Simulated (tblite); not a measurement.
Frequency calculation, with input and output: C₂H₆Si

- system: C₂H₆Si, multiplicity 3, SMILES C[Si]C
- method: GFN2-xTB harmonic vibrations, gas phase (tblite 0.8.0)

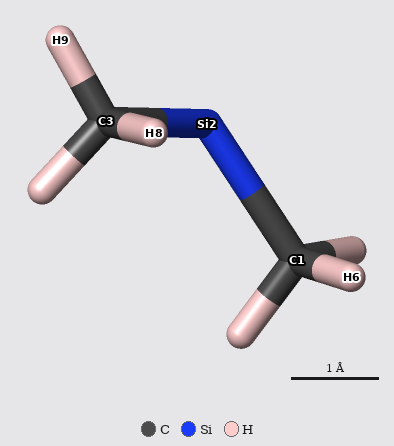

The input geometry (stick view, seen at a tilt; atoms are numbered from 1 in the order of the input).

### Results in brief

- outcome: converged
- total energy: −242.7632 eV
- zero-point energy: 45.4470 kcal/mol
- hardware: 1 CPU thread, shared host
- peak memory: 0.44 GiB

### Input file
```
{"job": {"kind": "ir", "xc": "GFN2-xTB", "basis": "xTB"}, "charge": 0, "multiplicity": 3}
C     -1.349093    -1.180479    -1.499789
Si    -0.471461    -0.193880    -0.113972
C     -1.511305     0.291523     1.417795
H     -2.175127    -0.607815    -1.915998
H     -0.658581    -1.412532    -2.302828
H     -1.745420    -2.116495    -1.112197
H     -2.350183     0.920986     1.129311
H     -1.904168    -0.593380     1.913829
H     -0.907294     0.839904     2.131647
```

The first line tells a small driver script what to run in tblite; the rest is the geometry in Å.

Launched with:
```bash
OMP_NUM_THREADS=1 python <driver script> task.json out
```

### What the program printed
```
mode    cm-1     km/mol
  1      88.9      0.00
  2      96.0      0.02
  3     161.6      1.20
  4     626.7     13.53
  5     751.0     68.62
  6     803.3     26.26
  7     816.1      0.01
  8     852.3     81.65
  9     868.2     38.98
 10    1332.6      6.78
 11    1348.3      1.67
 12    1480.0      3.70
 13    1483.1      0.02
 14    1484.4      0.00
 15    1488.8      1.28
 16    2995.4      7.18
 17    2995.7      2.92
 18    2998.2     61.00
 19    2999.1     40.83
 20    3059.5     26.79
 21    3061.5     28.59
ZPE 190.151  H(298)-E 207.098  G(298)-E 115.902 kJ/mol  S 305.87 J/(mol K)
```

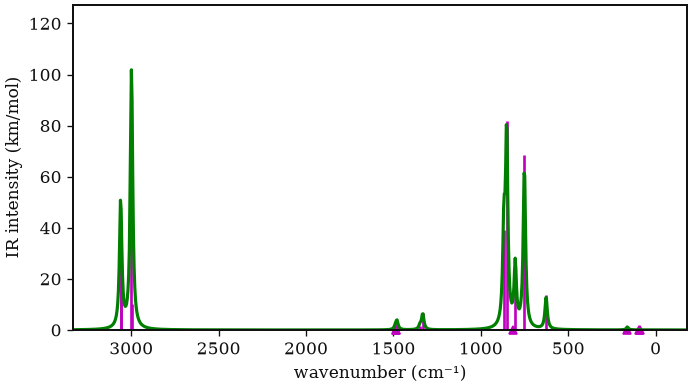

Harmonic infrared spectrum, unscaled: sticks (degenerate modes added up, dark ones marked on the axis) with a Lorentzian envelope of 16 cm⁻¹ full width, scaled to the tallest stick. 21 modes from 89 to 3062 cm⁻¹, none imaginary. The strongest line is at 2999 cm⁻¹ (102 km/mol).

A run of the GFN2-xTB harmonic vibrations calculation behind this (9 atoms in its input) took 0.17 s (wall time) on one thread of Arm Neoverse V1. The machine was shared with other jobs, which can slow a run.
